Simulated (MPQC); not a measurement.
**One shape, several levels: HLiS (SMILES [Li][SH])**

Aim: a comparison of 6 runs (HF/def2-SVP, UHF/6-31G*, HF/6-31G**, HF/def2-TZVP, UB3LYP/6-31+G*, MP2/def2-SVP) of HLiS. 

The calculation is run with MPQC 2.3.1.

## (1) The molecule

HLiS has 3 atoms, charge 0, and is taken as a singlet. SMILES: `[Li][SH]`. The shape comes from GFN2-xTB, which is rough for such elements, and wasn't checked as a minimum.

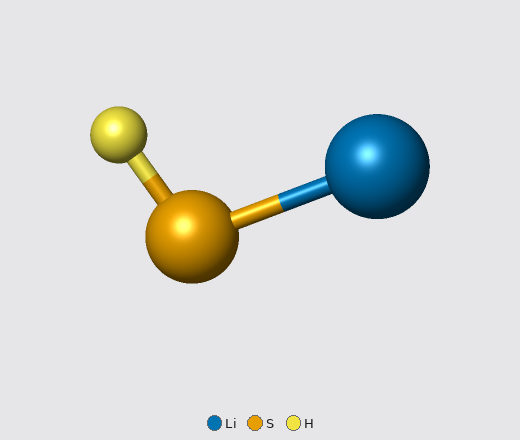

Viewed from a chosen angle; lithium blue, sulfur amber, hydrogen yellow.

## (2) Energy and forces at HF/def2-SVP (run 1)

mol.in

```
molecule<Molecule>: (
   symmetry = c1
   unit = bohr
   { atoms geometry } = {
      Li [ 1.97706927 -2.10882097 0.83805574 ]
      S  [ -1.20950031 -0.14823012 -0.67340390 ]
      H  [ -0.76756896 2.25706999 -0.16465184 ]
   }
)
basis<GaussianBasisSet>: (
   name = "def2-SVP"
   molecule = $:molecule
   basisdir = "."
   puream = yes
)
mpqc: (
   checkpoint = no
   savestate = no
   restart = no
   do_energy = yes
   do_gradient = yes
   optimize = no
   mole<CLHF>: (
      molecule = $:molecule
      basis = $:basis
      total_charge = 0
      memory = 1000000000
      print_evals = yes
      print_npa = yes
      maxiter = 120
      value_accuracy = 1e-08
      guess_wavefunction<CLHF>: (
         molecule = $:molecule
         total_charge = 0
         memory = 1000000000
         value_accuracy = 1e-3
         basis<GaussianBasisSet>: (
            name = "STO-3G"
            molecule = $:molecule
         )
      )
   )
)
```

The basis set def2-SVP is read from a file made from the Basis Set Exchange's data (not shown).

Started as:

```sh
$ mpqc mol.in > mol.out
```

The program printed:

```text
MPQC: Massively Parallel Quantum Chemistry
                                   Version 2.3.1

  Using IntegralV3 by default for molecular integrals evaluation

      CLSCF::init: total charge = 0

      docc = [ 10 ]
      nbasis = 15

  CLSCF::init: total charge = 0

  docc = [ 10 ]
  nbasis = 32

  Molecular formula HLiS

  MPQC options:
    matrixkit     = <ReplSCMatrixKit>
    restart       = no
    checkpoint    = no
    savestate     = no
    do_energy     = yes
    do_gradient   = yes
    optimize      = no
    write_pdb     = no
    print_mole    = yes
    print_timings = yes

  SCF::compute: energy accuracy = 1.0000000e-08

  nuclear repulsion energy =   18.8717662641

[... 6 lines left out ...]
      nuclear repulsion energy =   18.8717662641
[... 13 lines left out ...]
      iter     4 energy = -401.1132015402 delta = 1.53078e-02
[... 7 lines left out ...]
      total scf energy = -401.1137717186
[... 14 lines left out ...]
  iter     4 energy = -405.4666120862 delta = 3.66510e-03
[... 3 lines left out ...]
  iter     8 energy = -405.4668382430 delta = 3.85632e-05
[... 3 lines left out ...]
  iter    12 energy = -405.4668382496 delta = 9.53799e-08
[... 22 lines left out ...]
  Gradient of the MolecularEnergy:
[... 77 lines left out ...]
  input:                      0.01 0.01
```

It took 0.32 s on 1 thread of Arm Neoverse V1, shared host.

## (3) Energy and forces at UHF/6-31G(d) (spherical functions) (run 2)

mol.in

```
molecule<Molecule>: (
   symmetry = c1
   unit = bohr
   { atoms geometry } = {
      Li [ 1.97706927 -2.10882097 0.83805574 ]
      S  [ -1.20950031 -0.14823012 -0.67340390 ]
      H  [ -0.76756896 2.25706999 -0.16465184 ]
   }
)
basis<GaussianBasisSet>: (
   name = "6-31G*"
   molecule = $:molecule
   puream = yes
)
mpqc: (
   checkpoint = no
   savestate = no
   restart = no
   do_energy = yes
   do_gradient = yes
   optimize = no
   mole<UHF>: (
      molecule = $:molecule
      basis = $:basis
      total_charge = 0
      multiplicity = 1
      memory = 1000000000
      print_evals = yes
      print_npa = yes
      maxiter = 60
      guess_wavefunction<UHF>: (
         molecule = $:molecule
         total_charge = 0
         multiplicity = 1
         memory = 1000000000
         value_accuracy = 1e-3
         basis<GaussianBasisSet>: (
            name = "STO-2G"
            molecule = $:molecule
         )
      )
   )
)
```

Started as:

```sh
$ mpqc -o mol.out mol.in
```

The program printed:

```text
MPQC: Massively Parallel Quantum Chemistry
                                   Version 2.3.1

  Using IntegralV3 by default for molecular integrals evaluation

      USCF::init: total charge = 0

      alpha = [ 10 ]
      beta  = [ 10 ]

  USCF::init: total charge = 0

  alpha = [ 10 ]
  beta  = [ 10 ]

  Molecular formula HLiS

  MPQC options:
    matrixkit     = <ReplSCMatrixKit>
    restart       = no
    checkpoint    = no
    savestate     = no
    do_energy     = yes
    do_gradient   = yes
    optimize      = no
    write_pdb     = no
    print_mole    = yes
    print_timings = yes

  SCF::compute: energy accuracy = 1.0000000e-08

  nuclear repulsion energy =   18.8717662641

  Projecting guess wavefunction into the present basis set

[... 13 lines left out ...]
      iter     3 energy = -390.1119063582 delta = 3.51983e-02
[... 4 lines left out ...]
      iter     8 energy = -390.1173995074 delta = 1.06149e-03
[... 24 lines left out ...]
  iter     4 energy = -405.5741578550 delta = 5.74614e-03
[... 4 lines left out ...]
  iter     9 energy = -405.5748586152 delta = 1.27963e-04
[... 4 lines left out ...]
  iter    14 energy = -405.5748615619 delta = 2.06308e-06
[... 4 lines left out ...]
  iter    19 energy = -405.5748615622 delta = 8.46833e-08
[... 16 lines left out ...]
  Gradient of the MolecularEnergy:
[... 41 lines left out ...]
  SCF Parameters:
    maxiter = 60
    density_reset_frequency = 10
    level_shift = 0.250000

  UnrestrictedSCF Parameters:
    charge = 0.0000000000
    nalpha = 10
    nbeta = 10
    alpha = [ 10 ]
    beta  = [ 10 ]

                               CPU Wall
mpqc:                         0.32 0.32
  NAO:                        0.00 0.00
  calc:                       0.31 0.31
    compute gradient:         0.11 0.11
      nuc rep:                0.00 0.00
      one electron gradient:  0.00 0.00
      overlap gradient:       0.00 0.00
      two electron gradient:  0.10 0.10
    vector:                   0.20 0.20
      density:                0.00 0.00
      evals:                  0.01 0.01
[... 7 lines of this table left out ...]
  input:                      0.01 0.01
```

It took 0.38 s on 1 thread of Arm Neoverse V1, shared host.

Runs 3 to 5 aren't shown in full; the table further down has their settings and results.

## (4) Energy and forces at MP2/def2-SVP (run 6)

job.in

```
molecule<Molecule>: (
    symmetry = c1
    unit = bohr
    { atoms geometry } = {
        Li [ 1.97706927  -2.10882097   0.83805574 ]
        S  [ -1.20950031  -0.14823012  -0.67340390 ]
        H  [ -0.76756896   2.25706999  -0.16465184 ]
    }
)
basis<GaussianBasisSet>: (
    name = "def2-SVP"
    molecule = $:molecule
    basisdir = "."
    puream = yes
)
mpqc: (
    checkpoint = no
    savestate = no
    restart = no
    do_energy = yes
    do_gradient = yes
    optimize = no
    mole<MBPT2>: (
        molecule = $:molecule
        basis = $:basis
        memory = 1000000000
        method = mp
        nfzc = 5
        reference<CLHF>: (
            molecule = $:molecule
            basis = $:basis
            total_charge = 0
            memory = 1000000000
            print_evals = yes
            maxiter = 120
            value_accuracy = 1e-08
            guess_wavefunction<CLHF>: (
                molecule = $:molecule
                total_charge = 0
                memory = 1000000000
                value_accuracy = 1e-3
                basis<GaussianBasisSet>: (
                    name = "STO-2G"
                    molecule = $:molecule
                )
            )
        )
    )
)
```

The basis set def2-SVP is read from a file made from the Basis Set Exchange's data (not shown).

Started as:

```sh
$ mpqc -o job.out job.in
```

The program printed:

```text
MPQC: Massively Parallel Quantum Chemistry
                                   Version 2.3.1

  Using IntegralV3 by default for molecular integrals evaluation

      CLSCF::init: total charge = 0

      docc = [ 10 ]
      nbasis = 15

  CLSCF::init: total charge = 0

  docc = [ 10 ]
  nbasis = 32

  Molecular formula HLiS

  MPQC options:
    matrixkit     = <ReplSCMatrixKit>
    restart       = no
    checkpoint    = no
    savestate     = no
    do_energy     = yes
    do_gradient   = yes
    optimize      = no
    write_pdb     = no
    print_mole    = yes
    print_timings = yes
  Using symmetric orthogonalization.
  n(basis):            32
  Maximum orthogonalization residual = 3.75188
  Minimum orthogonalization residual = 0.0317171

[... 16 lines left out ...]
  nuclear repulsion energy =   18.8717662641
[... 20 lines left out ...]
      iter     3 energy = -390.1162813857 delta = 2.69524e-02
[... 7 lines left out ...]
      total scf energy = -390.1174087477
[... 10 lines left out ...]
  iter     4 energy = -405.4667939039 delta = 2.22181e-03
[... 3 lines left out ...]
  iter     8 energy = -405.4668382430 delta = 1.84980e-05
[... 3 lines left out ...]
  iter    12 energy = -405.4668382496 delta = 5.07242e-08
[... 96 lines left out ...]
  Gradient of the MolecularEnergy:
[... 112 lines left out ...]
  input:                               0.01 0.01
```

Run time: 0.81 s. Hardware: 1 thread of Arm Neoverse V1, shared host.

## (5) Overview of the runs

```csv
run,level,starting guess,SCF convergence threshold,SCF iteration cap,energy (Eh),HOMO energy (eV),LUMO energy (eV),HOMO–LUMO gap (eV),wall time
1,HF/def2-SVP,STO-3G,1e-08,120,-405.466838,-7.97,0.01,7.98,0.32 s
2,UHF/6-31G* (spherical functions),STO-2G,–,60,-405.574862,–,–,–,0.38 s
3,HF/6-31G** (Cartesian functions),STO-2G,–,60,-405.580473,-8.21,-0.07,8.14,0.34 s
4,HF/def2-TZVP,STO-3G,1e-08,120,-405.611853,-8.21,-0.10,8.11,2.7 s
5,UB3LYP/6-31+G* (spherical functions),3-21G,–,80,-406.349142,–,–,–,6.6 s
6,MP2/def2-SVP,STO-2G,1e-08,120,-405.607256,-7.97,0.01,7.98,0.81 s
```

## (6) Summary of results

```
                                          quantity          value
                               run 6: total energy  -405.60726 Eh
        run 6: HOMO energy (Hartree–Fock orbitals)       -7.97 eV
        run 6: LUMO energy (Hartree–Fock orbitals)        0.01 eV
      run 6: HOMO–LUMO gap (Hartree–Fock orbitals)        7.98 eV
run 6: correlation energy (5 core orbitals frozen)     -140.4 mEh
                   run 6: largest force on an atom     0.640 eV/Å
```

**Reading.** Among the runs that give it from their own density at one geometry, the HOMO–LUMO gap runs from 7.98 eV (HF/def2-SVP) to 8.14 eV (HF/6-31G**). Basis or surroundings differ between these two runs. All runs together took 11 s, the longest 6.6 s.
